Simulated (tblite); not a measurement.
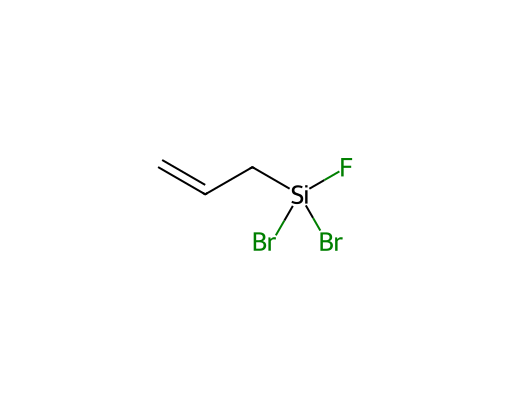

Source: calculation with tblite.

A structural formula.

Give its SMILES.

C=CC[Si](F)(Br)Br

Give the formula, hydrogens included.

C3H5Br2FSi.

An optimisation with GFN2-xTB gave a structure of which point group?

C1. Other conformers may differ.

The GFN2-xTB harmonic vibrations run behind this (12 atoms in its input) needed 0.79 s of wall time on one thread of Arm Neoverse N1, with a peak memory of 0.18 GiB. The host was shared, so the time is rough.
